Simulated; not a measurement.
# STM images of Al(533)

Constant-current images of Al(533), simulated with LDA, 22 × 8 k-points in the plane, at a sample bias of −1 V and +1 V. Heights count from the topmost atom.

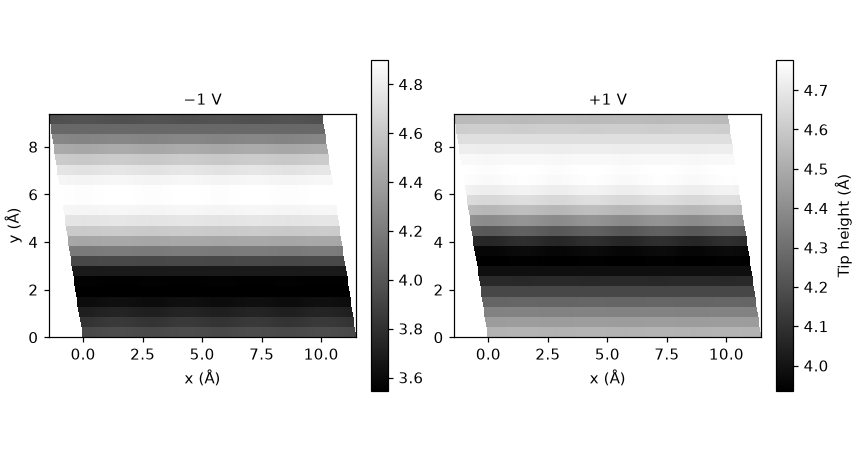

At −1 V, where electrons tunnel out of filled states of the sample, the tip stands highest along rows of Al atoms, the edges of this face's steps, and its height varies by 1.36 Å. At +1 V, where electrons tunnel into empty states of the sample, the tip stands highest along rows of Al atoms, the edges of this face's steps, and its height varies by 0.84 Å. Both polarities show the maximum at the same kind of site. The images rest on the density of states at the tip's centre (Tersoff–Hamann), without a real tip's shape or forces.

Cost of the run (SCF and DOS, LDA, Al, 11 atoms, k-mesh 22×8×1, cutoff 420 eV): 4.7 min of wall time on 2 threads of Arm Neoverse N1, shared host.
